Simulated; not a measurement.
**Geometry relaxation of Mg$_{2}$B$_{30}$P$_{32}$ (part 1 of 2)**

System: Mg$_{2}$B$_{30}$P$_{32}$ (defect cell, 64 atoms in the cell).
Method: DFT, PBEsol, PAW, plane waves.

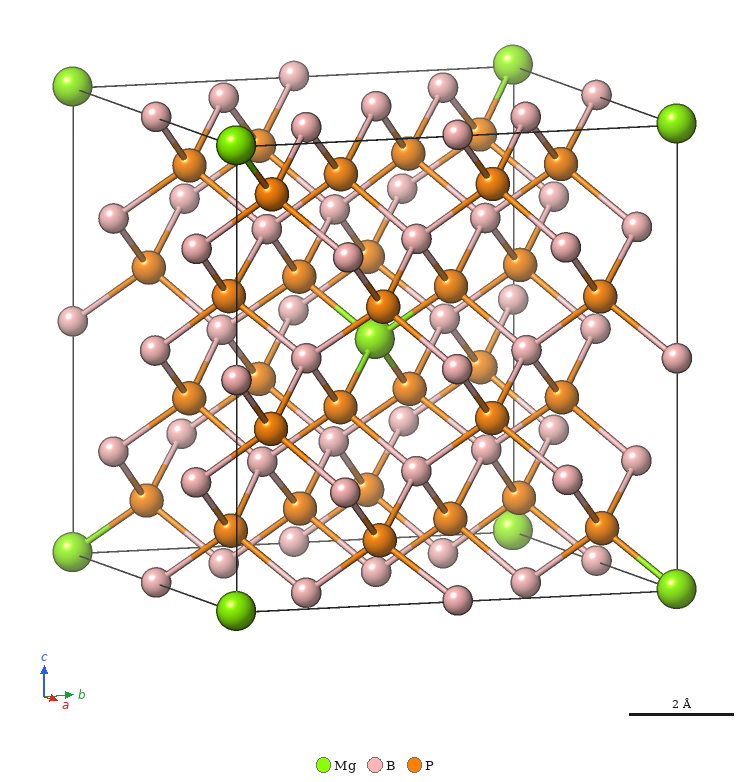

*The structure as given in the input (ball-and-stick view of the cell of the calculation, seen slightly off an axis).*

Near neighbours in the crystal (not all of them lie inside the picture): Mg has 4 P at 1.91 to 1.98 Å; B has 4 P at 1.90 to 2.02 Å; P has 3 B at 1.93 to 2.02 Å and 1 Mg at 1.91 to 1.98 Å; P has 4 B at 1.90 to 2.01 Å.

**The input**
```yaml
crystal:
  lattice:
    - [9.040378, 0.000000, 0.000000]
    - [0.000000, 9.040378, 0.000000]
    - [0.000000, 0.000000, 9.040378]
  atoms:
    - { symbol: Mg, position: [0.999117, 0.998752, 0.003481] }
    - { symbol: Mg, position: [0.497984, 0.499756, 0.500700] }
    - { symbol: B, position: [0.998474, 0.999762, 0.498938] }
    - { symbol: B, position: [0.998325, 0.501986, 0.002298] }
    - { symbol: B, position: [0.998768, 0.500720, 0.499288] }
    - { symbol: B, position: [0.500194, 0.002469, 0.001408] }
    - { symbol: B, position: [0.501703, 0.999606, 0.499833] }
    - { symbol: B, position: [0.499439, 0.502360, 0.000793] }
    - { symbol: B, position: [0.251358, 0.248351, 0.999445] }
    - { symbol: B, position: [0.248585, 0.245144, 0.500933] }
    - { symbol: B, position: [0.246667, 0.748073, 0.997127] }
    - { symbol: B, position: [0.251009, 0.750253, 0.501222] }
    - { symbol: B, position: [0.753049, 0.249279, 0.999652] }
    - { symbol: B, position: [0.750300, 0.250583, 0.502870] }
    - { symbol: B, position: [0.750721, 0.748620, 0.998013] }
    - { symbol: B, position: [0.750866, 0.750354, 0.496906] }
    - { symbol: B, position: [0.251462, 0.997950, 0.251080] }
    - { symbol: B, position: [0.251002, 0.998386, 0.751818] }
    - { symbol: B, position: [0.246613, 0.499894, 0.248786] }
    - { symbol: B, position: [0.249393, 0.501121, 0.747370] }
    - { symbol: B, position: [0.747292, 0.001186, 0.247588] }
    - { symbol: B, position: [0.752337, 0.000560, 0.749914] }
    - { symbol: B, position: [0.751372, 0.500181, 0.248990] }
    - { symbol: B, position: [0.749178, 0.501156, 0.747212] }
    - { symbol: B, position: [0.997241, 0.247207, 0.245775] }
    - { symbol: B, position: [0.000448, 0.252666, 0.750905] }
    - { symbol: B, position: [0.002491, 0.749906, 0.249996] }
    - { symbol: B, position: [0.999539, 0.747200, 0.749086] }
    - { symbol: B, position: [0.496408, 0.244958, 0.248998] }
    - { symbol: B, position: [0.502411, 0.252978, 0.748847] }
    - { symbol: B, position: [0.501292, 0.751757, 0.251680] }
    - { symbol: B, position: [0.500543, 0.749645, 0.749058] }
    - { symbol: P, position: [0.121780, 0.121441, 0.124005] }
    - { symbol: P, position: [0.125389, 0.125202, 0.624607] }
    - { symbol: P, position: [0.126111, 0.620604, 0.124156] }
    - { symbol: P, position: [0.124173, 0.622985, 0.624009] }
    - { symbol: P, position: [0.624391, 0.126053, 0.122546] }
    - { symbol: P, position: [0.622907, 0.122001, 0.626261] }
    - { symbol: P, position: [0.624332, 0.624480, 0.124595] }
    - { symbol: P, position: [0.625921, 0.625388, 0.624128] }
    - { symbol: P, position: [0.375627, 0.375469, 0.126874] }
    - { symbol: P, position: [0.374549, 0.374324, 0.624823] }
    - { symbol: P, position: [0.375633, 0.872699, 0.126502] }
    - { symbol: P, position: [0.370889, 0.877109, 0.625923] }
    - { symbol: P, position: [0.873318, 0.371555, 0.121784] }
    - { symbol: P, position: [0.877964, 0.377847, 0.623823] }
    - { symbol: P, position: [0.873104, 0.876473, 0.124001] }
    - { symbol: P, position: [0.874434, 0.871813, 0.621946] }
    - { symbol: P, position: [0.370438, 0.125900, 0.374766] }
    - { symbol: P, position: [0.373539, 0.125228, 0.875258] }
    - { symbol: P, position: [0.376476, 0.624176, 0.372303] }
    - { symbol: P, position: [0.373108, 0.622292, 0.877290] }
    - { symbol: P, position: [0.874304, 0.124336, 0.372706] }
    - { symbol: P, position: [0.877347, 0.125255, 0.876821] }
    - { symbol: P, position: [0.874484, 0.626377, 0.372446] }
    - { symbol: P, position: [0.876886, 0.626897, 0.875440] }
    - { symbol: P, position: [0.126819, 0.374858, 0.373799] }
    - { symbol: P, position: [0.123387, 0.376030, 0.874004] }
    - { symbol: P, position: [0.121377, 0.879957, 0.374585] }
    - { symbol: P, position: [0.124835, 0.877105, 0.874943] }
    - { symbol: P, position: [0.627855, 0.373650, 0.376614] }
    - { symbol: P, position: [0.626107, 0.375254, 0.876581] }
    - { symbol: P, position: [0.629019, 0.876047, 0.374258] }
    - { symbol: P, position: [0.623959, 0.875924, 0.874655] }
  symmetry: { detect: false }
kpoints:
  mp_grid: { grid: [1, 1, 1], shift: [0.25, 0.25, 0.25] }
hamiltonian:
  xc: pbesol
scf:
  occupations: { method: fermi_dirac, width: 0.01 }
relax:
  f_tol: 0.03
  max_steps: 80
  escape_saddle: false
  adjacent_minimum: "off"
output:
  forces: true
  eigenvalues: true
  populations: true
  write_density: true
  write_potential: true
  elf: true
  volumetric_format: npy
```

Run as:
```bash
dft run in.yaml --threads 8 --pin off --max-ram 13300MiB --runs-dir r --events-out ev --progress --plain
```

**The program's output**
```
Pseudopotentials: kind: paw
Functional definition: PBEsol
  exchange = pbesol_x
  correlation = pbesol_c
Crystal: 64 atoms, lattice volume = 738.856 Å³
Basis set: ecut = 420 eV, 14411 PW (Γ), exchange–correlation on 128×128×128 points (8 copies of the dense FFT grid, shifted against one another)
Bands: 199, of which v1, the nominal top of the filled ones, is band 135 counted from 1 (134 counted from 0)
Symmetry: 1 space group operations
k-points: 1
Non-local potential: Mg, projectors of the file, l = 0: 3, l = 1: 2, l = 2: 1
Non-local potential: B, projectors of the file, l = 0: 2, l = 1: 2, l = 2: 1
Non-local potential: P, projectors of the file, l = 0: 2, l = 1: 2, l = 2: 2
PAW form: soft (Blöchl's): semilocal exchange-correlation on the pseudo side does not see the compensation charge
PAW frozen core: Mg, regenerated for the run's functional, and the local potential with it (the file was generated under x = pbe(κ = 0.804, μ = 0.2195149727645171), c = pbe(β = 0.06672455060314922))
PAW frozen core: B, regenerated for the run's functional, and the local potential with it (the file was generated under x = pbe(κ = 0.804, μ = 0.2195149727645171), c = pbe(β = 0.06672455060314922))
PAW frozen core: P, regenerated for the run's functional, and the local potential with it (the file was generated under x = pbe(κ = 0.804, μ = 0.2195149727645171), c = pbe(β = 0.06672455060314922))
PAW one-centre angular grid: Mg, 110 points (default); XC on 64 Gauss nodes
PAW one-centre angular grid: B, 110 points (default); XC on 64 Gauss nodes
PAW one-centre angular grid: P, 110 points (default); XC on 64 Gauss nodes
Initial density: superposition of atomic densities (neutral atoms: chi_scale 0, normalization atom), corrected by the library's trained network
Initial wavefunctions: pseudopotential atomic-orbital guess
Functional: x = pbesol(κ = 0.804, μ = 0.12345679012345678), c = pbesol(β = 0.046)
SCF iter   1: F=—  HF=-32094.439667 eV  |F-HF|=—  |Δ(HF+E_count)|=         —  Δρ=6.63e-3  dr2=6.29e-1  ethr=1.77e-3  ⟨swp⟩=6.0  Hψ=905  notcnv=0  defer=52
preconditioner: auto → Kerker (q_TF=auto, 2.307 Å⁻¹)  [metal: Δε(μ)=0.014 eV  Ē_g=10.581 eV  σ=0.010 eV  W_gap=0.33  n_scr=170 (ndim 8)  ℏωp=21.8 eV  f_vac=0.000  D(μ)=89.36/eV (n_scr^D=1308)]
SCF iter   2: F=—  HF=-32094.340608 eV  |F-HF|=—  |Δ(HF+E_count)|=   9.91e-2  Δρ=3.77e-3  dr2=2.44e-1  ethr=2.33e-4  ⟨swp⟩=1.0  Hψ=229  notcnv=0  defer=57
SCF iter   3: F=—  HF=-32094.281476 eV  |F-HF|=—  |Δ(HF+E_count)|=   5.91e-2  Δρ=1.33e-3  dr2=2.67e-2  ethr=9.05e-5  ⟨swp⟩=2.0  Hψ=206  notcnv=0  defer=57
SCF iter   4: F=—  HF=-32094.278477 eV  |F-HF|=—  |Δ(HF+E_count)|=   3.00e-3  Δρ=5.15e-4  dr2=3.70e-3  ethr=9.90e-6  ⟨swp⟩=2.0  Hψ=209  notcnv=0  defer=57
SCF iter   5: F=—  HF=-32094.278582 eV  |F-HF|=—  |Δ(HF+E_count)|=   1.04e-4  Δρ=1.45e-4  dr2=2.61e-4  ethr=1.37e-6  ⟨swp⟩=2.0  Hψ=221  notcnv=0  defer=57
SCF iter   6: F=—  HF=-32094.278542 eV  |F-HF|=—  |Δ(HF+E_count)|=   4.00e-5  Δρ=4.28e-5  dr2=3.56e-5  ethr=9.67e-8  ⟨swp⟩=2.0  Hψ=277  notcnv=0  defer=57
SCF iter   7: F=-32094.278534 eV  HF=-32094.278538 eV  |F-HF|=4.20e-6  |Δ(HF+E_count)|=   3.87e-6  Δρ=1.78e-5  dr2=5.72e-6  ethr=8.33e-9  ⟨swp⟩=20.0  Hψ=2133  notcnv=0
SCF 1 converged in 7 iterations: F = -32094.278534 eV  dr2 = 5.72e-6
  greatest PAW one-centre occupation: 1.003 electrons in one spin orbital (limit 2), on the Mg atom at site 0 (counted from 0), in its partial waves of l = 1
relax step   1: F+E_penalty+E_count = -32094.27853371 eV  Δ(F+E_penalty+E_count) = +0.000e0 eV  max|allowed force component| = 6.393e0 eV/Å  Δτ_max = 0.0000 Å  (7 SCF iters, dr2 threshold 2.25e-5 eV, accepted)
Initial density: handed on by an earlier stage of this run
Initial wavefunctions: those handed on with the density
iter 1 solved again at ethr=3.55e-4 eV; its pass at ethr=3.10e-3 eV (dr2=9.59e-1 eV) is discarded
SCF iter   1: F=—  HF=-32103.521503 eV  |F-HF|=—  |Δ(HF+E_count)|=         —  Δρ=1.00e-2  dr2=9.54e-1  ethr=3.55e-4  ⟨swp⟩=2.0  Hψ=806  notcnv=0  defer=50
preconditioner: auto → Kerker (q_TF=auto, 2.307 Å⁻¹)  [metal: Δε(μ)=0.005 eV  Ē_g=10.662 eV  σ=0.010 eV  W_gap=0.13  n_scr=170 (ndim 8)  ℏωp=21.8 eV  f_vac=0.000  D(μ)=98.38/eV (n_scr^D=1418)]
SCF iter   2: F=—  HF=-32103.381708 eV  |F-HF|=—  |Δ(HF+E_count)|=   1.40e-1  Δρ=5.72e-3  dr2=3.53e-1  ethr=3.53e-4  ⟨swp⟩=2.0  Hψ=154  notcnv=0  defer=50
SCF iter   3: F=—  HF=-32103.306558 eV  |F-HF|=—  |Δ(HF+E_count)|=   7.51e-2  Δρ=8.54e-4  dr2=2.13e-2  ethr=1.31e-4  ⟨swp⟩=2.0  Hψ=206  notcnv=0  defer=55
SCF iter   4: F=—  HF=-32103.302254 eV  |F-HF|=—  |Δ(HF+E_count)|=   4.30e-3  Δρ=4.83e-4  dr2=4.80e-3  ethr=7.91e-6  ⟨swp⟩=2.0  Hψ=340  notcnv=0  defer=57
SCF iter   5: F=—  HF=-32103.301300 eV  |F-HF|=—  |Δ(HF+E_count)|=   9.53e-4  Δρ=4.25e-4  dr2=2.14e-3  ethr=1.78e-6  ⟨swp⟩=2.0  Hψ=222  notcnv=0  defer=57
SCF iter   6: F=—  HF=-32103.301091 eV  |F-HF|=—  |Δ(HF+E_count)|=   2.09e-4  Δρ=8.31e-5  dr2=7.58e-5  ethr=7.92e-7  ⟨swp⟩=2.0  Hψ=143  notcnv=0  defer=57
SCF iter   7: F=-32103.301091 eV  HF=-32103.301094 eV  |F-HF|=3.36e-6  |Δ(HF+E_count)|=   3.27e-6  Δρ=1.98e-5  dr2=6.47e-6  ethr=2.81e-8  ⟨swp⟩=20.0  Hψ=2062  notcnv=0
SCF 2 converged in 7 iterations: F = -32103.301091 eV  dr2 = 6.47e-6
  greatest PAW one-centre occupation: 1.001 electrons in one spin orbital (limit 2), on the Mg atom at site 0 (counted from 0), in its partial waves of l = 1
relax step   2: F+E_penalty+E_count = -32103.30109088 eV  Δ(F+E_penalty+E_count) = -9.023e0 eV  max|allowed force component| = 2.065e0 eV/Å  Δτ_max = 0.1989 Å  (7 SCF iters, dr2 threshold 1.00e-4 eV, accepted)
SCF iter   1: F=—  HF=-32105.099594 eV  |F-HF|=—  |Δ(HF+E_count)|=         —  Δρ=6.75e-3  dr2=4.93e-1  ethr=1.36e-3  ⟨swp⟩=5.0  Hψ=470  notcnv=0  defer=57
preconditioner: auto → Kerker (q_TF=auto, 2.307 Å⁻¹)  [metal: Δε(μ)=0.006 eV  Ē_g=10.677 eV  σ=0.010 eV  W_gap=0.16  n_scr=170 (ndim 8)  ℏωp=21.8 eV  f_vac=0.000  D(μ)=97.50/eV (n_scr^D=1418)]
SCF iter   6: F=—  HF=-32104.978480 eV  |F-HF|=—  |Δ(HF+E_count)|=   1.41e-4  Δρ=4.36e-5  dr2=4.46e-5  ethr=1.64e-7  ⟨swp⟩=2.0  Hψ=278  notcnv=0  defer=57
SCF iter   7: F=-32104.978472 eV  HF=-32104.978474 eV  |F-HF|=1.75e-6  |Δ(HF+E_count)|=   6.41e-6  Δρ=1.28e-5  dr2=2.82e-6  ethr=1.65e-8  ⟨swp⟩=20.0  Hψ=2078  notcnv=0
SCF 3 converged in 7 iterations: F = -32104.978472 eV  dr2 = 2.82e-6
  greatest PAW one-centre occupation: 1.000 electrons in one spin orbital (limit 2), on the Mg atom at site 0 (counted from 0), in its partial waves of l = 1
relax step   3: F+E_penalty+E_count = -32104.97847222 eV  Δ(F+E_penalty+E_count) = -1.677e0 eV  max|allowed force component| = 4.948e-1 eV/Å  Δτ_max = 0.1158 Å  (7 SCF iters, dr2 threshold 1.00e-4 eV, accepted)
SCF iter   1: F=—  HF=-32105.108696 eV  |F-HF|=—  |Δ(HF+E_count)|=         —  Δρ=2.11e-3  dr2=5.18e-2  ethr=1.72e-4  ⟨swp⟩=4.0  Hψ=378  notcnv=0  defer=57
preconditioner: auto → Kerker (q_TF=auto, 2.307 Å⁻¹)  [metal: Δε(μ)=0.007 eV  Ē_g=10.677 eV  σ=0.010 eV  W_gap=0.16  n_scr=170 (ndim 8)  ℏωp=21.8 eV  f_vac=0.000  D(μ)=97.37/eV (n_scr^D=1418)]
SCF iter   2: F=—  HF=-32105.100759 eV  |F-HF|=—  |Δ(HF+E_count)|=   7.94e-3  Δρ=1.16e-3  dr2=1.74e-2  ethr=1.92e-5  ⟨swp⟩=2.0  Hψ=241  notcnv=0  defer=57
SCF iter   3: F=—  HF=-32105.096894 eV  |F-HF|=—  |Δ(HF+E_count)|=   3.87e-3  Δρ=5.05e-4  dr2=4.32e-3  ethr=6.43e-6  ⟨swp⟩=2.0  Hψ=205  notcnv=0  defer=57
SCF iter   4: F=—  HF=-32105.096883 eV  |F-HF|=—  |Δ(HF+E_count)|=   1.05e-5  Δρ=1.28e-4  dr2=3.91e-4  ethr=1.60e-6  ⟨swp⟩=2.0  Hψ=143  notcnv=0  defer=57
SCF iter   5: F=—  HF=-32105.096765 eV  |F-HF|=—  |Δ(HF+E_count)|=   1.19e-4  Δρ=4.04e-5  dr2=2.78e-5  ethr=1.45e-7  ⟨swp⟩=2.0  Hψ=218  notcnv=0  defer=57
SCF iter   6: F=-32105.096758 eV  HF=-32105.096760 eV  |F-HF|=1.73e-6  |Δ(HF+E_count)|=   4.68e-6  Δρ=1.16e-5  dr2=2.61e-6  ethr=5.67e-9  ⟨swp⟩=19.0  Hψ=2266  notcnv=0
SCF 4 converged in 6 iterations: F = -32105.096758 eV  dr2 = 2.61e-6
relax step   4: F+E_penalty+E_count = -32105.09675816 eV  Δ(F+E_penalty+E_count) = -1.183e-1 eV  max|allowed force component| = 6.225e-2 eV/Å  Δτ_max = 0.0400 Å  (6 SCF iters, dr2 threshold 1.53e-5 eV, accepted)
SCF iter   1: F=—  HF=-32105.098369 eV  |F-HF|=—  |Δ(HF+E_count)|=         —  Δρ=3.99e-4  dr2=1.81e-3  ethr=4.82e-6  ⟨swp⟩=3.0  Hψ=377  notcnv=0  defer=57
preconditioner: auto → Kerker (q_TF=auto, 2.307 Å⁻¹)  [metal: Δε(μ)=0.005 eV  Ē_g=10.672 eV  σ=0.010 eV  W_gap=0.12  n_scr=170 (ndim 8)  ℏωp=21.8 eV  f_vac=0.000  D(μ)=98.66/eV (n_scr^D=1502)]
SCF iter   2: F=—  HF=-32105.098158 eV  |F-HF|=—  |Δ(HF+E_count)|=   2.11e-4  Δρ=1.94e-4  dr2=3.49e-4  ethr=6.71e-7  ⟨swp⟩=1.0  Hψ=229  notcnv=0  defer=57
SCF iter   3: F=—  HF=-32105.098074 eV  |F-HF|=—  |Δ(HF+E_count)|=   8.45e-5  Δρ=8.55e-5  dr2=1.20e-4  ethr=1.29e-7  ⟨swp⟩=2.0  Hψ=172  notcnv=0  defer=57
SCF iter   4: F=—  HF=-32105.098065 eV  |F-HF|=—  |Δ(HF+E_count)|=   9.23e-6  Δρ=1.85e-5  dr2=9.16e-6  ethr=4.44e-8  ⟨swp⟩=2.0  Hψ=179  notcnv=0  defer=57
SCF iter   5: F=—  HF=-32105.098475 eV  |F-HF|=—  |Δ(HF+E_count)|=   4.10e-4  Δρ=6.77e-6  dr2=1.15e-6  ethr=3.39e-9  ⟨swp⟩=2.0  Hψ=218  notcnv=0  defer=57
SCF iter   6: F=-32105.098474 eV  HF=-32105.098474 eV  |F-HF|=7.93e-8  |Δ(HF+E_count)|=   1.39e-7  Δρ=2.18e-6  dr2=9.65e-8  ethr=3.70e-11  ⟨swp⟩=14.0  Hψ=1558  notcnv=0
SCF 5 converged in 6 iterations: F = -32105.098474 eV  dr2 = 9.65e-8
relax step   5: F+E_penalty+E_count = -32105.09847431 eV  Δ(F+E_penalty+E_count) = -1.716e-3 eV  max|allowed force component| = 2.942e-2 eV/Å  Δτ_max = 0.0068 Å  (6 SCF iters, accepted)
```

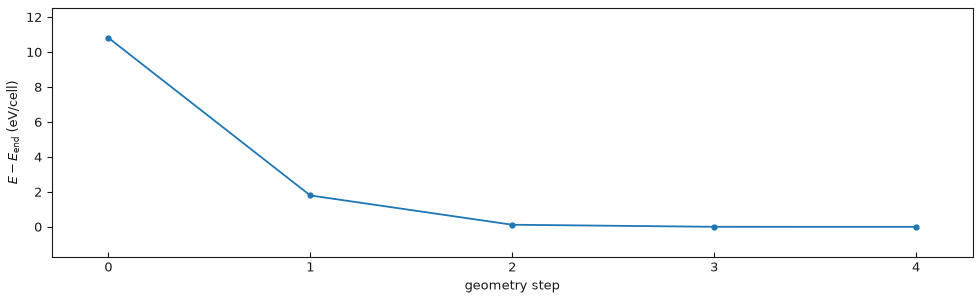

*Progress of the relaxation, step by step (the first geometry is step 0 here and step 1 in the log).*

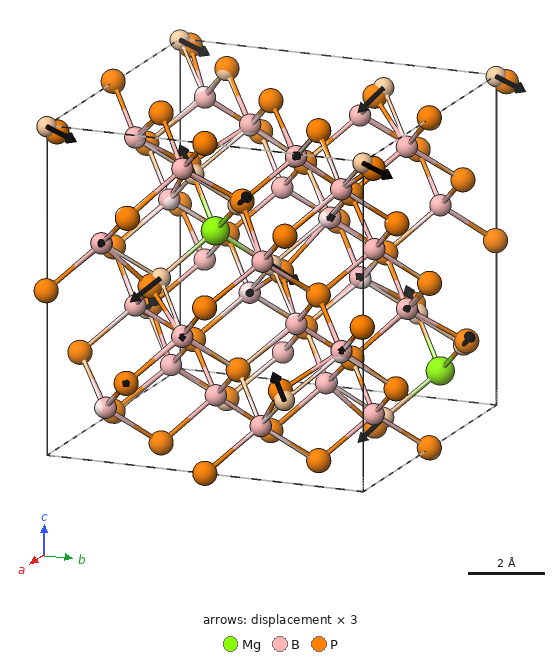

*Start (faint) and end (solid) with the displacements as black arrows, magnified 3 times (ball-and-stick view of the cell of the calculation (origin shifted), seen slightly off an axis).*

The energy falls by 10.820 eV per cell of the calculation in 4 geometry steps. Largest force component: 6.4 eV/Å at the start, 0.029 eV/Å at the end. P54 moves most: 0.35 Å. By element the largest moves are P 0.35 Å, B 0.11 Å, Mg 0.05 Å. The lattice vectors keep their values. Among the contacts that change: Mg1–P33 1.910 → 2.273 Å, Mg1–P47 1.925 → 2.282 Å, Mg2–P42 1.947 → 2.284 Å, Mg1–P54 1.957 → 2.284 Å. Among the angles that change: P52–B11–P60 111.5° → 100.6°, Mg2–P42–B10 110.3° → 100.1°, P44–B18–P60 110.5° → 100.4°. (Atoms are counted from 1 in the order of the input.)

The PBEsol relaxation behind this (64 atoms in its input) needed 25 s of wall time on 8 threads of AMD EPYC 7R43. The host was shared, and the program was a development build.
